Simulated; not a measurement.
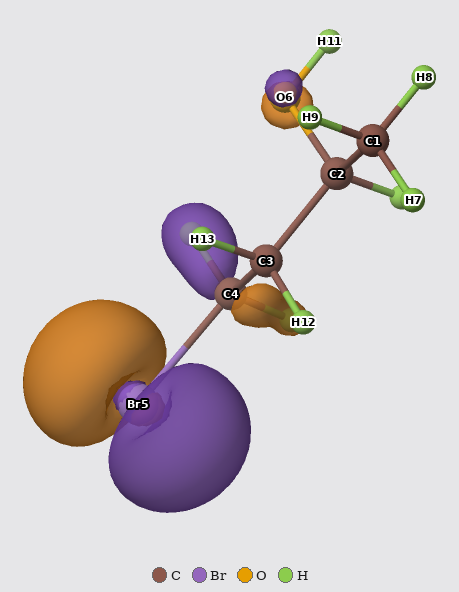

*C4H9BrO. The HOMO at ±0.15 Å⁻³ᐟ² (orange and purple are the two phases), seen at an oblique angle.*

Geometry: PBE-D3(BJ)/def2-SVP.

The calculation used isolated molecule in a Gaussian basis; Kohn-Sham density functional theory, functional PBE0.

Input file:

```
crystal:
  periodic: [false, false, false]
  atoms:
    - {symbol: C, position_ang: [1.183261, -0.486035, -0.539208]}
    - {symbol: C, position_ang: [-0.038960, -0.160769, 0.319172]}
    - {symbol: C, position_ang: [-1.048441, 0.715576, -0.430564]}
    - {symbol: C, position_ang: [-2.260573, 1.041470, 0.426419]}
    - {symbol: Br, position_ang: [-3.574883, 2.133800, -0.546463]}
    - {symbol: O, position_ang: [-0.734573, -1.343310, 0.708220]}
    - {symbol: H, position_ang: [1.721419, 0.433841, -0.845763]}
    - {symbol: H, position_ang: [1.901528, -1.120910, 0.021027]}
    - {symbol: H, position_ang: [0.875550, -1.036701, -1.451191]}
    - {symbol: H, position_ang: [0.302102, 0.403934, 1.225941]}
    - {symbol: H, position_ang: [-0.105812, -1.905483, 1.195595]}
    - {symbol: H, position_ang: [-0.548281, 1.649678, -0.759026]}
    - {symbol: H, position_ang: [-1.373701, 0.176806, -1.345658]}
    - {symbol: H, position_ang: [-1.989941, 1.626115, 1.326502]}
    - {symbol: H, position_ang: [-2.786114, 0.122092, 0.739218]}
basis:
  gaussian:
    orbitals: def2-SVPD
hamiltonian:
  xc: {name: PBE0}
output: {forces: true, orbitals: {seedname: orbitals}}
```

Command:

```sh
dft run input.yaml --threads 4 --pin off --max-ram 7830MiB --events-out events.jsonl --progress --plain --runs-dir runs
```

**Where does this orbital lie, and at what energy?**

It lies mainly on Br5 (about 85 %) and C4 (about 5 %); largely a lone pair of Br5. Its energy is −7.74 eV.

Run time: the run behind this (15 atoms in its input) needed 7.2 s of wall time on 4 threads of Arm Neoverse V1. The host was shared, so the time is rough. The program was a development build.
